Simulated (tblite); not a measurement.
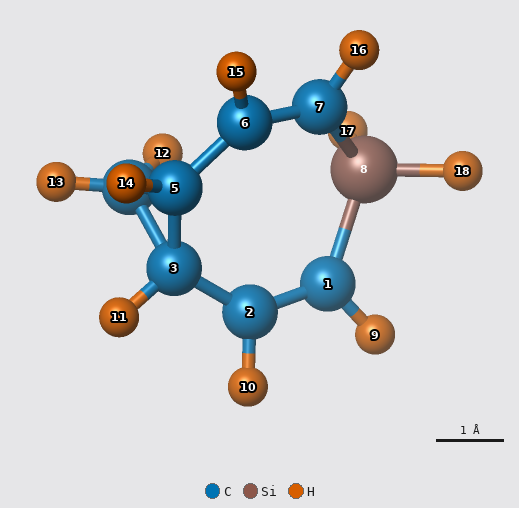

*The input geometry (ball-and-stick view, seen at a tilt; atoms are numbered from 1 in the order of the input).*

Bond lengths as drawn: C–C 1.34 to 1.55 Å, C–H 1.09 to 1.14 Å, C–Si 1.81 Å and H–Si 1.45 to 1.48 Å.

## C7H10Si: geometry relaxation

System: C7H10Si.
Method: GFN2-xTB geometry optimisation, gas phase (tblite 0.8.0).

Input:
```
{"job": {"xc": "GFN2-xTB", "basis": "xTB", "kind": "relax"}, "charge": 0, "multiplicity": 1}
C      0.769500    -1.691300     0.285000
C     -0.546500    -1.513400     0.502000
C     -1.449200    -0.422300     0.305100
C     -1.497100     0.410300    -0.975700
C     -1.137500     0.956700     0.427700
C      0.165600     1.562300     0.417900
C      1.403600     1.150900     0.127700
Si     1.933800    -0.492500    -0.418600
H      1.204800    -2.663000     0.555300
H     -0.983100    -2.437000     0.959500
H     -2.525500    -0.694100     0.581600
H     -0.703400     0.297600    -1.715000
H     -2.487900     0.781400    -1.299400
H     -1.935300     1.615200     0.869000
H      0.182400     2.636900     0.733400
H      2.195900     1.896800     0.255500
H      2.159400    -0.622400    -1.849400
H      3.241800    -0.765900     0.226900
```

The first line tells a small driver script what to run in tblite; the rest is the geometry in Å.

Run as:
```bash
OMP_NUM_THREADS=1 python <driver script> task.json out
```

The program's output:
```
step      E/eV     max force
  0    -590.40668    3.749
  1    -590.85031    1.553
  2    -590.95290    1.081
  3    -591.02696    0.711
  4    -591.06867    0.479
  5    -591.09252    0.427
  6    -591.11831    0.293
  7    -591.12753    0.270
  8    -591.13693    0.270
  9    -591.14683    0.315
 10    -591.15581    0.238
 11    -591.16063    0.138
 12    -591.16350    0.134
 13    -591.16706    0.173
 14    -591.17168    0.180
 15    -591.17599    0.178
 16    -591.17928    0.144
 17    -591.18217    0.152
 18    -591.18545    0.150
 19    -591.18891    0.143
 20    -591.19191    0.170
 21    -591.19448    0.151
 22    -591.19708    0.145
 23    -591.19968    0.122
 24    -591.20156    0.089
 25    -591.20264    0.069
 26    -591.20349    0.073
 27    -591.20460    0.098
 28    -591.20604    0.111
 29    -591.20754    0.116
 30    -591.20880    0.091
 31    -591.20982    0.074
 32    -591.21072    0.070
 33    -591.21151    0.058
 34    -591.21225    0.079
 35    -591.21310    0.094
 36    -591.21424    0.108
 37    -591.21569    0.119
 38    -591.21734    0.130
 39    -591.21907    0.124
 40    -591.22079    0.095
 41    -591.22239    0.099
 42    -591.22363    0.084
 43    -591.22454    0.092
 44    -591.22541    0.088
 45    -591.22648    0.097
 46    -591.22764    0.099
 47    -591.22863    0.082
 48    -591.22946    0.100
 49    -591.23034    0.104
 50    -591.23152    0.106
 51    -591.23288    0.097
 52    -591.23402    0.062
 53    -591.23484    0.055
 54    -591.23546    0.058
 55    -591.23600    0.066
 56    -591.23646    0.058
 57    -591.23681    0.047
 58    -591.23709    0.042
 59    -591.23738    0.044
 60    -591.23775    0.040
 61    -591.23804    0.032
 62    -591.23819    0.028
 63    -591.23828    0.021
 64    -591.23835    0.018
 65    -591.23841    0.017
 66    -591.23844    0.016
 67    -591.23848    0.013
 68    -591.23851    0.011
 69    -591.23854    0.011
 70    -591.23856    0.012
 71    -591.23858    0.012
 72    -591.23859    0.009
 73    -591.23861    0.008
 74    -591.23862    0.008
 75    -591.23863    0.008
 76    -591.23864    0.009
 77    -591.23864    0.006
 78    -591.23865    0.005
 79    -591.23865    0.005
 80    -591.23866    0.004
 81    -591.23866    0.003
 82    -591.23866    0.002
```

Trajectory as extended XYZ (Å, eV, eV/Å), 12 frames, from step=0 to step=82:
```
18
Properties=species:S:1:pos:R:3:forces:R:3 step=0 energy=-590.40668
C     0.7695   -1.6913    0.2850   -1.2500  -0.7970   0.3080
C    -0.5465   -1.5134    0.5020    1.2630  -2.8060   0.8430
C    -1.4492   -0.4223    0.3051   -2.8510  -2.2250  -0.9870
C    -1.4971    0.4103   -0.9757   -0.6360   0.3530   0.7480
C    -1.1375    0.9567    0.4277   -0.5130   3.1350  -0.8550
C     0.1656    1.5623    0.4179    1.6240   2.0600   1.2430
C     1.4036    1.1509    0.1277   -0.3460   1.1970   0.2740
Si    1.9338   -0.4925   -0.4186    1.7500  -0.4210  -0.3930
H     1.2048   -2.6630    0.5553   -0.4020   0.3910  -0.0950
H    -0.9831   -2.4370    0.9595   -0.2700   0.9000  -0.2930
H    -2.5255   -0.6941    0.5816    1.4440   0.2670   0.0850
H    -0.7034    0.2976   -1.7150   -0.4280   0.1630   0.3750
H    -2.4879    0.7814   -1.2994    0.8110  -0.7030  -0.1810
H    -1.9353    1.6152    0.8690    0.8560  -0.5950  -0.3210
H     0.1824    2.6369    0.7334   -0.5860  -0.7350  -0.0870
H     2.1959    1.8968    0.2555   -0.3390  -0.2140  -0.1870
H     2.1594   -0.6224   -1.8494   -0.0770  -0.0010  -0.3830
H     3.2418   -0.7659    0.2269   -0.0500   0.0310  -0.0920
18
Properties=species:S:1:pos:R:3:forces:R:3 step=7 energy=-591.12753
C     0.7397   -1.7308    0.2615    0.0170  -0.0610  -0.0140
C    -0.5640   -1.6026    0.5019   -0.0060   0.0410   0.0300
C    -1.4723   -0.4669    0.2572    0.0410  -0.0390   0.0050
C    -1.5184    0.4165   -0.9588    0.1000  -0.0450   0.0220
C    -1.1148    1.0156    0.3625   -0.0020   0.0550  -0.1080
C     0.2087    1.6512    0.4876   -0.1050   0.0560  -0.1020
C     1.4105    1.2013    0.1322    0.1250   0.0450  -0.0020
Si    1.9773   -0.5010   -0.4254   -0.0920   0.0540   0.1090
H     1.1800   -2.6744    0.5629   -0.0280  -0.0560  -0.0420
H    -1.0727   -2.4378    0.9870    0.0130   0.1170  -0.1110
H    -2.4641   -0.6950    0.6405    0.0430   0.1230   0.1160
H    -0.7291    0.3116   -1.6856    0.0200  -0.0480  -0.0510
H    -2.4827    0.6955   -1.3672    0.1060  -0.1680   0.0080
H    -1.8839    1.6036    0.8509   -0.0420   0.0090   0.0360
H     0.1233    2.6930    0.8058    0.0290  -0.2090   0.1060
H     2.2172    1.9174    0.2381    0.0500   0.0300   0.0010
H     2.1501   -0.6190   -1.8923   -0.0510   0.0480   0.1510
H     3.2863   -0.7717    0.2292   -0.2170   0.0480  -0.1540
18
Properties=species:S:1:pos:R:3:forces:R:3 step=14 energy=-591.17168
C     0.7343   -1.7486    0.2630    0.0630  -0.0330   0.0020
C    -0.5624   -1.5997    0.5124   -0.1540  -0.0830   0.0410
C    -1.4498   -0.4546    0.2672    0.0140  -0.0130   0.1340
C    -1.4969    0.3900   -0.9708    0.0350  -0.0030   0.0560
C    -1.1033    1.0345    0.3281    0.0100  -0.0800   0.1110
C     0.2141    1.6666    0.4855   -0.0500   0.1450  -0.0480
C     1.4199    1.2310    0.1266   -0.0100   0.0390   0.0670
Si    1.9364   -0.4846   -0.4146    0.0770  -0.0190   0.0400
H     1.1646   -2.7070    0.5361   -0.0100   0.0480  -0.0590
H    -1.1006   -2.4334    0.9648    0.0590   0.0610  -0.0360
H    -2.4329   -0.6439    0.6908   -0.0100   0.0080  -0.0130
H    -0.7098    0.2776   -1.6949    0.1120  -0.1000  -0.0720
H    -2.4637    0.6138   -1.3914   -0.0610   0.0210  -0.0540
H    -1.8784    1.6027    0.8320   -0.0340   0.0780  -0.0910
H     0.1226    2.6804    0.8740    0.0460  -0.0560   0.0090
H     2.2346    1.9366    0.2499   -0.0090  -0.0370   0.0400
H     2.1134   -0.5944   -1.8670   -0.0690   0.0120  -0.1370
H     3.2492   -0.7607    0.1968   -0.0110   0.0120   0.0090
18
Properties=species:S:1:pos:R:3:forces:R:3 step=22 energy=-591.19708
C     0.7268   -1.7439    0.2533    0.0060  -0.0270  -0.0260
C    -0.5651   -1.5994    0.5351   -0.0810   0.0120   0.0470
C    -1.4445   -0.4410    0.3127    0.0050   0.0180   0.0380
C    -1.4606    0.3474   -0.9627   -0.0240   0.0250  -0.0260
C    -1.0965    1.0530    0.3118    0.0240  -0.0630   0.0150
C     0.2152    1.6922    0.4905   -0.0070  -0.0060   0.1010
C     1.4219    1.2417    0.1548    0.0080   0.0340  -0.0120
Si    1.9185   -0.4678   -0.4292    0.0050  -0.0200   0.0700
H     1.1575   -2.7160    0.4699   -0.0100   0.0420  -0.0160
H    -1.1068   -2.4481    0.9531    0.0650   0.0910   0.0170
H    -2.4337   -0.6138    0.7291    0.0290  -0.0190   0.0110
H    -0.6691    0.1730   -1.6714    0.1060  -0.0420  -0.0020
H    -2.4145    0.5625   -1.4131   -0.1150   0.0350  -0.0810
H    -1.8946    1.6532    0.7418    0.0370  -0.0200  -0.0230
H     0.1373    2.6887    0.9229   -0.0310  -0.0490  -0.0640
H     2.2454    1.9308    0.3053    0.0020  -0.0240   0.0500
H     2.0200   -0.5600   -1.8968    0.0130   0.0130   0.0000
H     3.2339   -0.7463    0.1812   -0.0320   0.0010  -0.0990
18
Properties=species:S:1:pos:R:3:forces:R:3 step=29 energy=-591.20754
C     0.7168   -1.7349    0.2417   -0.0210  -0.0140  -0.0200
C    -0.5687   -1.5870    0.5512    0.0090  -0.0050  -0.0020
C    -1.4530   -0.4370    0.3224    0.0080   0.0530   0.0570
C    -1.4491    0.3306   -0.9684    0.0050  -0.0690  -0.0110
C    -1.0917    1.0484    0.3015   -0.0220   0.0770  -0.0840
C     0.2145    1.6895    0.5030    0.0190  -0.0220   0.0250
C     1.4263    1.2438    0.1830    0.0140  -0.0220   0.0020
Si    1.9066   -0.4574   -0.4347   -0.0060  -0.0050  -0.0750
H     1.1461   -2.7099    0.4364    0.0200  -0.0060   0.0510
H    -1.0983   -2.4295    0.9859   -0.0070  -0.0230   0.0410
H    -2.4350   -0.6048    0.7538   -0.0360  -0.0020  -0.0330
H    -0.6368    0.1110   -1.6431   -0.0050   0.0300  -0.0420
H    -2.3915    0.5519   -1.4492    0.0330   0.0000   0.0120
H    -1.8905    1.6672    0.6973   -0.0490  -0.0140   0.0450
H     0.1225    2.6851    0.9281   -0.0030   0.0120   0.0160
H     2.2530    1.9206    0.3631   -0.0070   0.0080   0.0250
H     1.9853   -0.5324   -1.9067    0.0000   0.0300   0.0110
H     3.2349   -0.7487    0.1230    0.0480  -0.0270  -0.0180
18
Properties=species:S:1:pos:R:3:forces:R:3 step=37 energy=-591.21569
C     0.7081   -1.7335    0.2302    0.0360   0.0470   0.0930
C    -0.5674   -1.5721    0.5790    0.0390  -0.0180  -0.0870
C    -1.4560   -0.4309    0.3240    0.0000   0.0040  -0.0360
C    -1.4345    0.3171   -0.9796   -0.0200  -0.0270  -0.0130
C    -1.0983    1.0553    0.2846    0.0050   0.0310  -0.0550
C     0.2099    1.6839    0.5111    0.0170  -0.0380   0.0220
C     1.4253    1.2307    0.2103    0.0040  -0.0340   0.0090
Si    1.9016   -0.4587   -0.4556   -0.0390   0.0440  -0.1030
H     1.1466   -2.6975    0.4592    0.0010  -0.0090   0.0110
H    -1.0850   -2.4034    1.0491   -0.0080   0.0030   0.0420
H    -2.4468   -0.5920    0.7387    0.0050  -0.0350  -0.0150
H    -0.6193    0.0908   -1.6510   -0.0180   0.0410   0.0450
H    -2.3710    0.5324   -1.4746    0.0140  -0.0080   0.0260
H    -1.9068    1.6674    0.6754    0.0270   0.0230  -0.0320
H     0.1202    2.6748    0.9470   -0.0040   0.0080   0.0370
H     2.2491    1.9005    0.4311   -0.0010  -0.0360  -0.0160
H     1.9658   -0.4826   -1.9330   -0.0430   0.0100   0.0540
H     3.2500   -0.7759    0.0423   -0.0160  -0.0060   0.0190
18
Properties=species:S:1:pos:R:3:forces:R:3 step=44 energy=-591.22541
C     0.7168   -1.7203    0.2499   -0.0310   0.0000  -0.0130
C    -0.5578   -1.5519    0.5998    0.0530   0.0340   0.0620
C    -1.4543   -0.4267    0.3097   -0.0220  -0.0250  -0.0610
C    -1.4180    0.3029   -1.0013    0.0130   0.0320  -0.0190
C    -1.1041    1.0646    0.2527    0.0020  -0.0060   0.0190
C     0.2056    1.6691    0.5307    0.0140  -0.0230  -0.0080
C     1.4207    1.2044    0.2460    0.0110   0.0090  -0.0350
Si    1.8816   -0.4546   -0.4963   -0.0210   0.0090  -0.0520
H     1.1615   -2.6723    0.5136    0.0200   0.0080   0.0280
H    -1.0586   -2.3510    1.1381   -0.0190  -0.0390  -0.0050
H    -2.4515   -0.5992    0.7030   -0.0010   0.0060   0.0120
H    -0.5912    0.0857   -1.6588   -0.0320  -0.0110  -0.0080
H    -2.3567    0.4958   -1.5012    0.0480   0.0320  -0.0170
H    -1.9158    1.6893    0.6140    0.0040  -0.0070   0.0090
H     0.1243    2.6423    1.0067   -0.0280  -0.0050   0.0370
H     2.2519    1.8450    0.5142    0.0080   0.0070   0.0130
H     1.8977   -0.4068   -1.9718   -0.0530  -0.0400   0.0200
H     3.2392   -0.8101   -0.0605    0.0350   0.0190   0.0200
18
Properties=species:S:1:pos:R:3:forces:R:3 step=52 energy=-591.23402
C     0.7256   -1.7037    0.2702   -0.0210  -0.0230   0.0280
C    -0.5496   -1.5375    0.6191   -0.0310   0.0210   0.0280
C    -1.4558   -0.4316    0.2831   -0.0250  -0.0240  -0.0350
C    -1.3976    0.3027   -1.0245    0.0020   0.0030  -0.0220
C    -1.0997    1.0601    0.2344   -0.0030  -0.0040  -0.0020
C     0.2063    1.6452    0.5548    0.0030   0.0360  -0.0140
C     1.4220    1.1974    0.2460    0.0060  -0.0100   0.0530
Si    1.8634   -0.4480   -0.5349   -0.0120  -0.0370   0.0350
H     1.1897   -2.6294    0.5907    0.0090   0.0180   0.0000
H    -1.0396   -2.3167    1.1998    0.0190   0.0250  -0.0440
H    -2.4563   -0.6018    0.6678   -0.0170  -0.0100  -0.0110
H    -0.5770    0.0799   -1.6847    0.0560  -0.0120   0.0240
H    -2.3227    0.5151   -1.5397   -0.0350  -0.0060   0.0250
H    -1.9136    1.6889    0.5817   -0.0140  -0.0040   0.0140
H     0.1159    2.5875    1.0879    0.0220   0.0060   0.0300
H     2.2549    1.8077    0.5722    0.0100   0.0310  -0.0210
H     1.7914   -0.4095   -2.0040    0.0210  -0.0360  -0.0410
H     3.2339   -0.7999   -0.1316    0.0080   0.0260  -0.0470
18
Properties=species:S:1:pos:R:3:forces:R:3 step=59 energy=-591.23738
C     0.7272   -1.6966    0.2843    0.0030  -0.0100   0.0120
C    -0.5523   -1.5337    0.6193   -0.0240  -0.0090   0.0120
C    -1.4611   -0.4353    0.2683    0.0110  -0.0050   0.0260
C    -1.3919    0.3089   -1.0318    0.0040   0.0020   0.0210
C    -1.0996    1.0577    0.2344   -0.0050  -0.0110   0.0280
C     0.2067    1.6398    0.5649   -0.0090   0.0040   0.0050
C     1.4222    1.1934    0.2506   -0.0070   0.0230  -0.0220
Si    1.8581   -0.4495   -0.5430    0.0140   0.0010   0.0420
H     1.1992   -2.6114    0.6233   -0.0150   0.0070  -0.0010
H    -1.0410   -2.3103    1.2033    0.0060   0.0170  -0.0210
H    -2.4652   -0.6078    0.6442    0.0070  -0.0040  -0.0110
H    -0.5653    0.0848   -1.6845    0.0040   0.0210   0.0000
H    -2.3192    0.5273   -1.5416    0.0150  -0.0150  -0.0220
H    -1.9161    1.6805    0.5862   -0.0030   0.0230  -0.0020
H     0.1216    2.5737    1.1161   -0.0090  -0.0260  -0.0150
H     2.2548    1.8093    0.5695    0.0010  -0.0170  -0.0010
H     1.7731   -0.4434   -2.0131    0.0090  -0.0030  -0.0210
H     3.2401   -0.7809   -0.1620   -0.0020   0.0040  -0.0310
18
Properties=species:S:1:pos:R:3:forces:R:3 step=67 energy=-591.23848
C     0.7282   -1.6920    0.2944   -0.0010  -0.0080  -0.0040
C    -0.5531   -1.5306    0.6239    0.0010  -0.0020   0.0060
C    -1.4623   -0.4354    0.2671    0.0050  -0.0010   0.0000
C    -1.3854    0.3102   -1.0316   -0.0010   0.0060  -0.0010
C    -1.1031    1.0580    0.2373   -0.0020   0.0010  -0.0010
C     0.2044    1.6355    0.5707   -0.0050   0.0010  -0.0030
C     1.4190    1.1924    0.2474   -0.0040   0.0020   0.0100
Si    1.8557   -0.4505   -0.5468    0.0010   0.0080   0.0070
H     1.1996   -2.6045    0.6391   -0.0010  -0.0030   0.0020
H    -1.0426   -2.3059    1.2075    0.0020   0.0000   0.0010
H    -2.4695   -0.6123    0.6323    0.0060   0.0040  -0.0010
H    -0.5536    0.0941   -1.6803    0.0080   0.0040   0.0090
H    -2.3088    0.5227   -1.5503   -0.0010   0.0020  -0.0080
H    -1.9183    1.6856    0.5841   -0.0050  -0.0050   0.0020
H     0.1193    2.5643    1.1295    0.0050  -0.0090  -0.0060
H     2.2532    1.8020    0.5735    0.0000   0.0010  -0.0080
H     1.7631   -0.4518   -2.0176   -0.0060   0.0000  -0.0080
H     3.2454   -0.7756   -0.1917   -0.0040  -0.0020   0.0010
18
Properties=species:S:1:pos:R:3:forces:R:3 step=74 energy=-591.23862
C     0.7286   -1.6935    0.2948    0.0010  -0.0010   0.0010
C    -0.5524   -1.5309    0.6243   -0.0040   0.0000   0.0010
C    -1.4612   -0.4356    0.2661   -0.0020   0.0010   0.0020
C    -1.3841    0.3118   -1.0315    0.0050   0.0050   0.0000
C    -1.1048    1.0583    0.2387    0.0020  -0.0010   0.0010
C     0.2031    1.6353    0.5708   -0.0010   0.0030   0.0020
C     1.4173    1.1914    0.2470   -0.0020   0.0040   0.0000
Si    1.8548   -0.4513   -0.5472    0.0000   0.0040   0.0030
H     1.1995   -2.6054    0.6416    0.0020  -0.0030  -0.0020
H    -1.0421   -2.3057    1.2083   -0.0010   0.0020   0.0030
H    -2.4683   -0.6121    0.6309   -0.0050  -0.0060  -0.0010
H    -0.5481    0.0999   -1.6759    0.0030  -0.0010  -0.0040
H    -2.3058    0.5229   -1.5540    0.0020  -0.0010   0.0010
H    -1.9210    1.6842    0.5865    0.0030  -0.0040   0.0020
H     0.1197    2.5638    1.1294    0.0010   0.0020  -0.0030
H     2.2518    1.8024    0.5699    0.0000  -0.0010  -0.0010
H     1.7592   -0.4533   -2.0180   -0.0010   0.0000  -0.0040
H     3.2449   -0.7757   -0.1933   -0.0040  -0.0010   0.0000
18
Properties=species:S:1:pos:R:3:forces:R:3 step=82 energy=-591.23866
C     0.7283   -1.6944    0.2949    0.0000   0.0000   0.0000
C    -0.5525   -1.5316    0.6249   -0.0010  -0.0010   0.0000
C    -1.4609   -0.4363    0.2657    0.0000   0.0010   0.0010
C    -1.3823    0.3126   -1.0310    0.0010   0.0020   0.0000
C    -1.1048    1.0577    0.2403    0.0010   0.0000   0.0010
C     0.2028    1.6360    0.5713    0.0010   0.0000  -0.0010
C     1.4167    1.1921    0.2464    0.0010   0.0000   0.0000
Si    1.8535   -0.4511   -0.5470    0.0010  -0.0010   0.0000
H     1.1997   -2.6064    0.6410    0.0010  -0.0010   0.0000
H    -1.0427   -2.3053    1.2099    0.0010  -0.0010   0.0010
H    -2.4687   -0.6142    0.6282   -0.0010   0.0010  -0.0010
H    -0.5456    0.1023   -1.6752    0.0000   0.0000   0.0000
H    -2.3036    0.5234   -1.5543    0.0000   0.0000   0.0000
H    -1.9213    1.6825    0.5893    0.0000   0.0000  -0.0010
H     0.1197    2.5661    1.1276   -0.0010  -0.0010   0.0000
H     2.2518    1.8032    0.5673    0.0000   0.0020  -0.0010
H     1.7580   -0.4538   -2.0182    0.0000   0.0010   0.0000
H     3.2431   -0.7764   -0.1926   -0.0010   0.0000   0.0000
```

Key numbers:

- outcome: converged
- total energy: −591.2387 eV
- hardware: 1 CPU thread, shared host
- wall time: 0.59 s
- peak memory: 0.18 GiB

Hardware: one thread of Arm Neoverse V1. The machine was shared with other jobs.
